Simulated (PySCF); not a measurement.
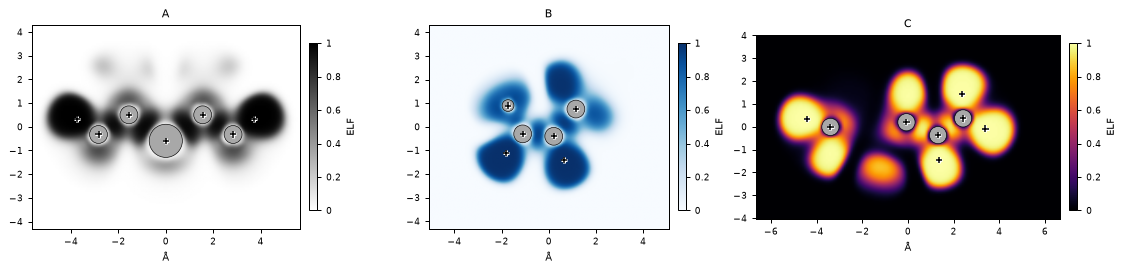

The electron localisation function of 3 systems, each on a plane through atoms (crosses mark nuclei in the plane; grey discs cover the cores).

These are results of PySCF 2.14.0, PBE0/pcSseg-1, SCF density, gas phase, non-relativistic, not measurements.

System 1: C₅H₉FS₂Si, the plane of atoms C3, C2 and H12. Geometry: GFN2-xTB.

```xyz
18

C    -3.0133    0.1532    0.1207
C    -1.8334   -0.1209    0.6450
C    -0.5306    0.2673    0.0264
Si    0.2767   -1.2648   -0.7976
S     2.1319   -0.6058   -1.6598
C     2.8014    0.2783   -0.2109
S     1.8477    1.7131    0.3511
C     0.3919    0.8697    1.0754
F     0.8189   -0.0978    1.9511
H    -3.9302   -0.1595    0.5890
H    -3.1089    0.7012   -0.8022
H    -1.7551   -0.6746    1.5706
H    -0.7028    1.0375   -0.7316
H    -0.5282   -1.6961   -1.9248
H     0.5553   -2.2878    0.2043
H     2.9080   -0.4149    0.6200
H     3.7722    0.6682   -0.5049
H    -0.1102    1.6401    1.6724
```

System 2: C₃H₆F₂Si (SMILES F/C=C\C[SiH2]F), the plane of atoms F1, C2 and H7. Geometry: GFN2-xTB.

```xyz
12

F     1.9525    1.5538   -0.3637
C     1.9285    0.3991    0.3378
C     0.9802   -0.5033    0.1621
C    -0.1675   -0.3532   -0.7738
Si   -1.7342    0.2070    0.1602
F    -2.0403   -0.9355    1.2569
H     2.7626    0.3268    1.0179
H     1.0174   -1.3983    0.7627
H     0.0779    0.3773   -1.5438
H    -0.3609   -1.3074   -1.2658
H    -2.8987    0.2170   -0.7120
H    -1.5162    1.4159    0.9355
```

System 3: C₈H₂₀Si (Si(iPr)2Me2), the plane of atoms C2, Si1 and C12. Geometry: PBE0-D3(BJ)/def2-SVP.

```yaml
atoms:
  - { symbol: Si, position_ang: [-0.4176, -0.0090, -0.2913] }
  - { symbol: C, position_ang: [-0.4113, 0.1717, 1.6049] }
  - { symbol: C, position_ang: [0.3543, -0.9591, 2.2895] }
  - { symbol: C, position_ang: [-1.8256, 0.3046, 2.1698] }
  - { symbol: H, position_ang: [0.1220, 1.1204, 1.8061] }
  - { symbol: H, position_ang: [1.4021, -1.0167, 1.9553] }
  - { symbol: H, position_ang: [-0.1087, -1.9392, 2.0859] }
  - { symbol: H, position_ang: [0.3660, -0.8306, 3.3855] }
  - { symbol: H, position_ang: [-1.8074, 0.4741, 3.2600] }
  - { symbol: H, position_ang: [-2.3789, 1.1420, 1.7168] }
  - { symbol: H, position_ang: [-2.4151, -0.6114, 1.9974] }
  - { symbol: C, position_ang: [1.3722, -0.1636, -0.9245] }
  - { symbol: C, position_ang: [2.2556, 0.9854, -0.4401] }
  - { symbol: C, position_ang: [1.4295, -0.3033, -2.4452] }
  - { symbol: H, position_ang: [1.7577, -1.1029, -0.4839] }
  - { symbol: H, position_ang: [2.2892, 1.0518, 0.6586] }
  - { symbol: H, position_ang: [1.8939, 1.9568, -0.8168] }
  - { symbol: H, position_ang: [3.2944, 0.8700, -0.7942] }
  - { symbol: H, position_ang: [2.4646, -0.4588, -2.7947] }
  - { symbol: H, position_ang: [0.8292, -1.1516, -2.8095] }
  - { symbol: H, position_ang: [1.0544, 0.6047, -2.9463] }
  - { symbol: C, position_ang: [-1.2334, 1.5087, -1.0581] }
  - { symbol: H, position_ang: [-1.2018, 1.4634, -2.1581] }
  - { symbol: H, position_ang: [-0.7302, 2.4371, -0.7443] }
  - { symbol: H, position_ang: [-2.2910, 1.5845, -0.7611] }
  - { symbol: C, position_ang: [-1.3895, -1.5499, -0.7797] }
  - { symbol: H, position_ang: [-2.4158, -1.5117, -0.3813] }
  - { symbol: H, position_ang: [-0.9134, -2.4660, -0.3959] }
  - { symbol: H, position_ang: [-1.4650, -1.6437, -1.8743] }
```

Which map belongs to which system?

Answer. Panel A is system 3, C₈H₂₀Si: the plane holds Si, C and H. C–C (1.53 Å): the ELF peaks at about 0.95 between the atoms (localised, covalent bonding). Panel B is system 2, C₃H₆F₂Si: the plane holds F, C and H. C–C (1.32 Å): the ELF peaks at about 0.90 between the atoms (a multiple bond). Panel C is system 1, C₅H₉FS₂Si: the plane holds C and H. C–C (1.32 Å): the ELF peaks at about 0.95 between the atoms; a short, multiple covalent bond.

Time and hardware: 3 timed runs behind this (PBE0/pcSseg-1 NMR shielding; inputs of 12 to 29 atoms) needed 12 to 49 s of wall time each, on 1 to 2 threads of Intel Xeon 6975P-C. The hosts were shared, so the times are rough.
